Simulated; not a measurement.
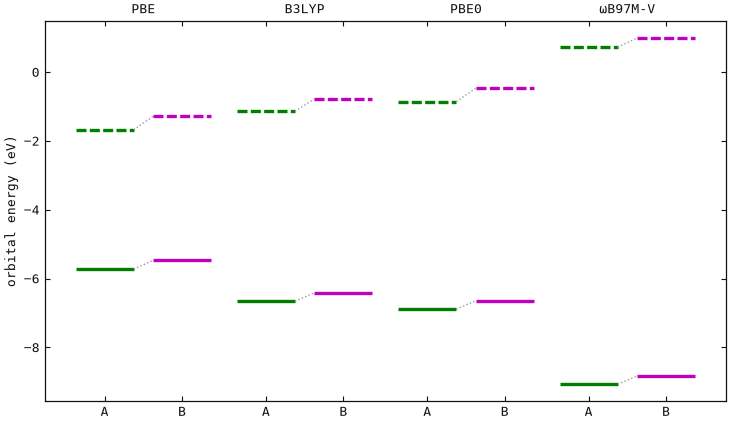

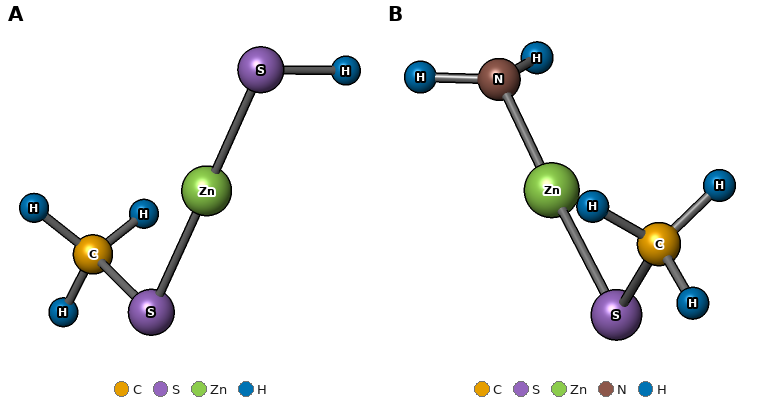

One change: A, CH₄S₂Zn (SMILES C[S][Zn][SH]), becomes B, CH₅NSZn (SMILES C[S][Zn][NH2]). SH on Zn is replaced by NH₂. HOMO (solid) and LUMO (dashed) computed in def2-TZVPP at PBE0-D4/def2-TZVP geometries, both minima by their frequencies, gas phase. Empty levels above zero depend strongly on the basis.

Q: What does the change do to HOMO and LUMO?

A: PBE: the HOMO rises by 0.25 eV, the LUMO rises by 0.39 eV, and the separation goes from 4.05 to 4.19 eV. B3LYP: the HOMO rises by 0.24 eV, the LUMO rises by 0.36 eV, and the separation goes from 5.52 to 5.64 eV. PBE0: the HOMO rises by 0.25 eV, the LUMO rises by 0.38 eV, and the separation goes from 6.03 to 6.17 eV. ωB97M-V: the HOMO rises by 0.24 eV, the LUMO rises by 0.26 eV, and the separation goes from 9.79 to 9.82 eV.

Q: Do the functionals agree on the effect?

A: They agree on the direction for both levels; the HOMO shift lies between 0.24 and 0.25 eV and the LUMO shift between 0.26 and 0.39 eV, while the separations themselves differ by up to 5.7 eV between functionals.

Caveats: one conformer of each flexible molecule.
